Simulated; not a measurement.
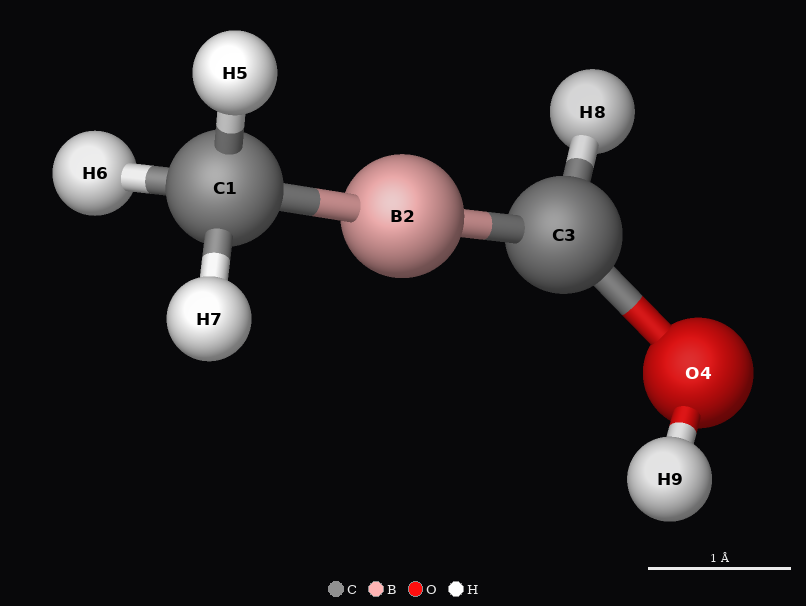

Atoms carry their numbers in the input. The computed structure is the end point of a PBE0-D4/def2-TZVP optimisation. No frequency run is at hand to confirm it as a minimum.

### What is the geometry at O4?

O4 has 2 neighbours (C3 at 1.38, H9 at 0.96 Å); the arrangement is bent.

### What is the geometry at B2?

B2 has 2 neighbours (C1 at 1.53, C3 at 1.39 Å); the arrangement is linear.

### What is the geometry at C3?

C3 has 3 neighbours (B2 at 1.39, O4 at 1.38, H8 at 1.09 Å); the arrangement is trigonal planar.

### How are the neighbours of atom 1 arranged?

C1 has 4 neighbours (B2 at 1.53, H5 at 1.09, H6 at 1.09, H7 at 1.10 Å); the arrangement is tetrahedral.

Cost: the PBE0-D4/def2-TZVP run behind this (9 atoms in its input) took 17 s on 2 threads of Intel Xeon 6975P-C. The host was shared with other jobs. The program was a development build.
